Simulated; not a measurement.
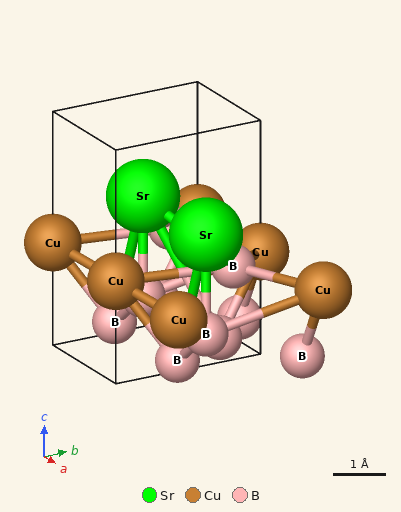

Solid SrCuB5 (a generated structure, set up in P3) (coarse preliminary run), before the relaxation. A ball-and-stick model of the cell of the calculation, repeated 2 × 1 × 1 with one cell outlined, seen slightly off an axis.

Computed with DFT PBE, scalar-relativistic, plane waves, PAW.

Input
```yaml
crystal:
  lattice:
    - [4.15939883, 0.0, 0.0]
    - [-2.07969941, 3.60214505, 0.0]
    - [0.0, 0.0, 4.65044751]
  atoms:
    - { symbol: Sr, position: [0.66666667, 0.33333333, 0.70581495] }
    - { symbol: Cu, position: [0.0, 0.0, 0.43886329] }
    - { symbol: B, position: [0.6987091, 0.98580748, 0.10935103] }
    - { symbol: B, position: [0.01419252, 0.71290163, 0.10935103] }
    - { symbol: B, position: [0.28709837, 0.3012909, 0.10935103] }
    - { symbol: B, position: [0.33333333, 0.66666667, 0.47385977] }
    - { symbol: B, position: [0.66666667, 0.33333333, 0.28032258] }
basis:
  ecutwfc: 420
kpoints:
  mp_grid: { grid: [6, 6, 4] }
hamiltonian:
  xc: pbe
scf:
  occupations: { method: gaussian, width: 0.1 }
  lower_state_search: "off"
output:
  forces: true
  stress: true
  eigenvalues: true
relax:
  adjacent_minimum: "off"
  f_tol: 0.04
  max_steps: 70
  cell: { stress_tol: 0.4 }
```

Command:
```bash
dft run input.yaml --threads 1 --pin off --max-ram 2560MiB --backend cpu --events-out ev --progress --plain --runs-dir out
```

**Predict the outcome.**

The largest move relative to the cell is that of Cu2, 1.59 Å along −c. By element the largest moves are Cu 1.59 Å, B 1.19 Å, Sr 0.06 Å. The drawn cell changes as follows: a = b 4.159 → 4.540 Å (+9.1 %), c 4.650 → 5.724 Å (+23.1 %); the volume changes by +46.6 %. Near-neighbour distances that change, for instance: B3–B4 2.121 → 3.969 Å, Sr1–Cu2 2.703 → 4.031 Å, Sr1–B3 3.247 → 4.454 Å, Sr1–B3 (another image) 2.413 → 3.465 Å. Near contacts open: Cu2–B6 (2.41 → 3.20 Å). Bond angles that change, for instance: Sr1–B3–Cu2 144.6° → 77.6°, B3–Cu2–B4 65.5° → 117.1°, B3–Cu2–B7 107.4° → 153.7°. The space group (tolerance 0.01 Å) goes from P3 (No. 143) to P3m1 (No. 156). Over 19 accepted moves (23 points after the start) the energy falls by 1418 meV per atom. Largest force component: 8.1 eV/Å at the start, 0.0093 eV/Å at the end. The pressure goes from 28.33 to −0.03 GPa. The line search rejected the trial steps at points 16, 20 of the run, counted from 0. The SCF was repeated twice at an unchanged geometry on a basis and grid sized afresh for the cell, which shifted the energy by 23.7 meV per atom at most. The run took 3.3 min on 1 thread of Intel(R) Xeon(R) Processor @ 2.70GHz (shared host), peak memory 0.42 GiB.

The structure at the end:

```xyz
7
Lattice="4.5396 0.0000 0.0000 -2.2698 3.9314 0.0000 0.0000 0.0000 5.7235" Properties=species:S:1:pos:R:3 pbc="T T T"
Sr    2.2698    1.3105    3.9838
Cu    4.5396    0.0000    0.9212
B     0.0002    3.6171    1.3204
B    -0.8628    2.1230    1.3204
B     0.8626    2.1228    1.3204
B     0.0000    2.6210    2.7488
B     2.2698    1.3105    1.1308
```

After the run, drawn alike:

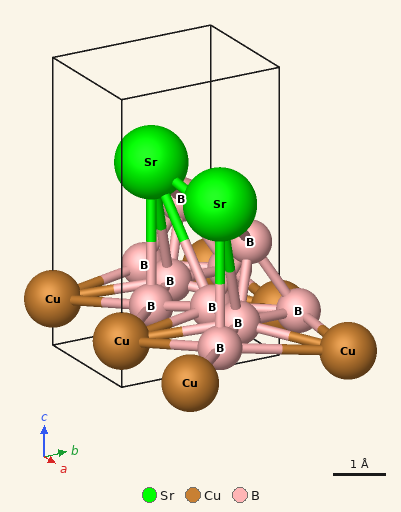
